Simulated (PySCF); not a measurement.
## Electronic structure of C4H3F2N (SMILES C=C(C#N)C(F)F) in real space

The calculation's input:

```
{"job": {"kind": "nmr", "xc": "PBE0", "basis": "pcSseg-1"}, "charge": 0, "multiplicity": 1}
C      1.351493     0.177514    -0.506745
C      0.128959     0.286843     0.006209
C     -0.344696     1.491843     0.583140
N     -0.734691     2.465616     1.041476
C     -0.855084    -0.863099     0.042219
F     -0.480533    -1.854675    -0.795526
F     -0.899199    -1.408102     1.283497
H      1.690337    -0.748380    -0.940432
H      2.031679     1.011928    -0.511157
H     -1.879383    -0.554834    -0.225209
```

Command:

```sh
OMP_NUM_THREADS=1 python probes_run.py task.json out
```

Geometry: GFN2-xTB.

All numbers below come from PBE0/pcSseg-1, SCF density, gas phase, non-relativistic in PySCF 2.14.0.

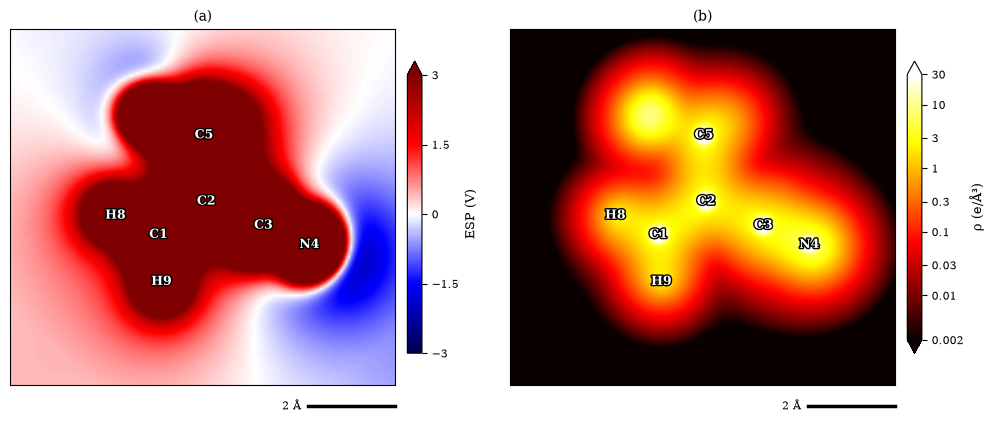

Figure 1. (a) molecular electrostatic potential; (b) total electron density on the plane of atoms H8, C1 and H9.

> What does the map show?

Atoms in the plane: C, N and H.
C–N (1.14 Å): ρ at the midpoint is about 3.6 e/Å³.
C–C (1.33 Å): the density is about 2.3 e/Å³ at the midpoint.
C–H (1.08 Å): ρ is about 2.1 e/Å³ halfway.
C–C (1.42 Å): ρ is about 1.9 e/Å³ halfway.
C–C (1.51 Å): the density is about 1.8 e/Å³ at the midpoint.
In this plane, outside the dense part of the molecule, the potential is most negative (−1.9 V) near N4.

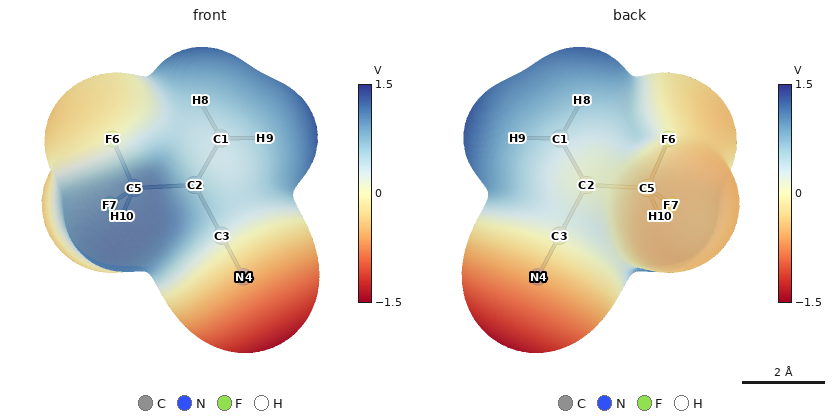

Figure 2. The molecular electrostatic potential painted on the density surface at 0.001 e/bohr³, seen from the front and from behind; the colour scale runs from red (negative) to blue (positive).

> Where is the surface potential most negative and most positive?

The most negative region (about −1.4 V) lies over N4, the most positive (about +1.3 V) over H9 and H10. N4 is a likely acceptor of a hydrogen bond.

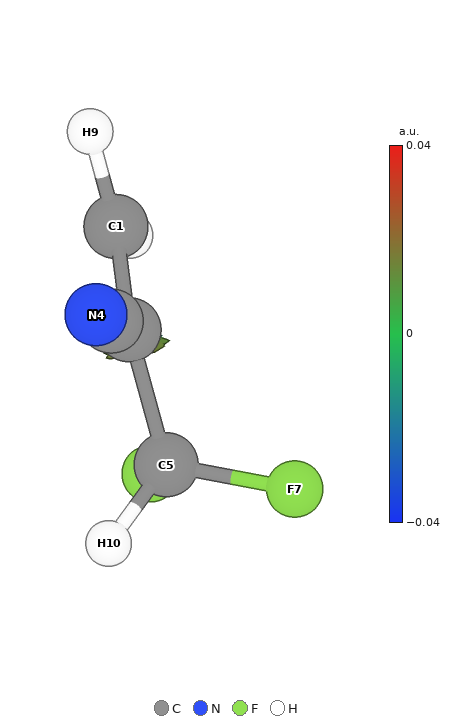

Figure 3. Non-covalent interaction (NCI) plot: the surface where the reduced density gradient is 0.5, for densities under 0.05 a.u., coloured by sign(λ₂)ρ; seen at an oblique angle.

> Which non-covalent interactions does the plot reveal?

Between C1 and H8 on one side and F6 and C5 on the other: a weak contact, attractive (blue-green) on one side and crowded (olive to red) on the other.

Timing: the PBE0/pcSseg-1 NMR shielding run behind this (10 atoms in its input) took 45 s (wall time) on one thread of Intel Xeon at 2.5 GHz, with a peak memory of 0.62 GiB. The host was shared with other jobs, which can slow a run.
